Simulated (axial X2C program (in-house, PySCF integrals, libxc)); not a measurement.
# AtF: relativistic diatomic calculation

- system: AtF, single determinant with Ω = 0.
- method: PW91, two-component X2C with atomic mean-field Coulomb and Gaunt terms, At dyall-cv3z, F dyall-av3z (cores contracted) (axial X2C program (in-house, PySCF integrals, libxc))

## The input
```
{"zs": [85, 9], "q": 0, "bas": ["dyall-cv3z", "dyall-av3z"], "levels": ["PBE0", "HF", "TPSS", "B97-3", "PW91"], "cc": true, "r0": 2.11, "thr": -2.0, "nmax": 140}
```

The line is the task of a batch: nuclear charges, charge, bases, the levels to run, a first guess of the distance and further settings. This report covers PW91 with spin-orbit coupling. The log is that of the reference distance 2.055 Å.

Launched within a batch (the task file carries these settings):
```bash
python <driver script> task.json out
```

## Log
```
two-component X2C + atomic mean field  PW91
basis functions 202  fitting functions 1093  grid points 5078
iter        total energy     max residual
   1     -22987.052389486     2.88e-01
   2     -22987.057131302     6.37e-03
   3     -22987.047185997     2.19e-02
   4     -22987.058336026     1.75e-03
   5     -22987.058372068     7.30e-04
   6     -22987.058372583     1.61e-04
   7     -22987.058373217     1.34e-05
   8     -22987.058373222     3.71e-06
   9     -22987.058373223     1.07e-06
converged
one-electron -31736.87362077  Coulomb 9009.78094434  exact exchange 0.00000000  xc functional -433.98114140  nuclear repulsion 196.99297633  atomic mean-field constant -22.97753171
```

## The points of the curve

```
R (Å)    E (hartree)  dipole (D; origin at the first atom, positive when the second is positive)  highest filled (eV)  lowest empty (eV)
1.788  −22987.016832                                                                       −1.55                −5.39              −3.15
1.870  −22987.039799                                                                       −2.01                −5.55              −3.55
1.932  −22987.050012                                                                       −2.33                −5.66              −3.85
1.993  −22987.055847                                                                       −2.63                −5.77              −4.13
2.055  −22987.058373                                                                       −2.92                −5.88              −4.39
2.127  −22987.058256                                                                       −3.24                −5.99              −4.68
2.199  −22987.055777                                                                       −3.55                −6.10              −4.95
2.291  −22987.050308                                                                       −3.91                −6.23              −5.26
2.404  −22987.041593                                                                       −4.31                −6.38              −5.59
2.569  −22987.027370                                                                       −4.82                −6.56              −5.99
2.795  −22987.008302                                                                       −5.40                −6.75              −6.40
3.083  −22986.987924                                                                       −5.97                −6.92              −6.77
```

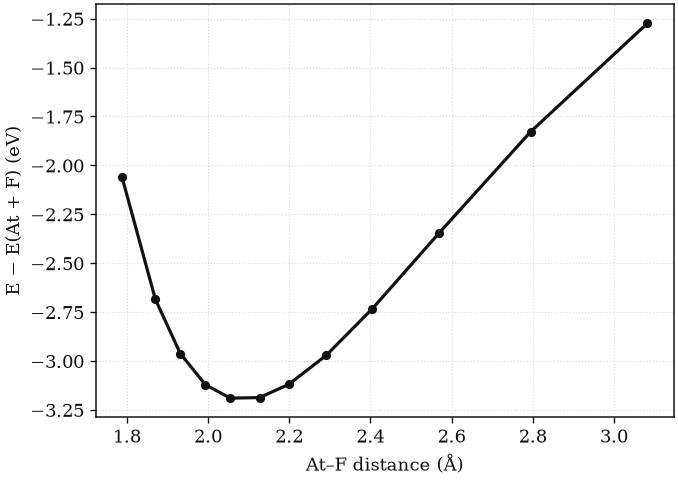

Energy at 12 bond lengths, for one set of occupations held fixed; the line joins the points. A polynomial of degree 6 through 9 points gives rₑ = 2.087 Å, ωₑ = 484.1 cm⁻¹, ωₑxₑ = 2.4 cm⁻¹ and Bₑ = 0.2222 cm⁻¹. The minimum lies 3.20 eV below At + F, each computed as one determinant at the same level.

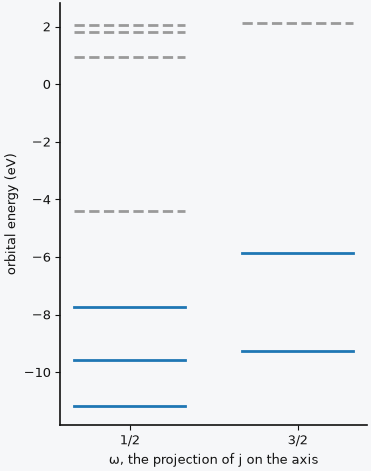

Orbital energies near the frontier at 2.06 Å, filled (solid) and empty (dashed); the Kramers partners at −ω are degenerate and not drawn. The highest filled spinor (3/2; 86 % At p, 11 % F p) lies at −5.88 eV, the lowest empty one (1/2; 66 % At p, 18 % F p) at −4.39 eV.

## Results in brief

- outcome: converged
- bond length rₑ: 2.087 Å
- ωₑ: 484.1 cm⁻¹
- energy at the minimum: −22987.05867 hartree
- depth below the fragments: 3.20 eV
- hardware: 2 threads of Arm Neoverse N1, 98 GiB of memory available, shared host
- wall time: 5.6 s (CPU time 11 s)
- peak memory: 4 GiB
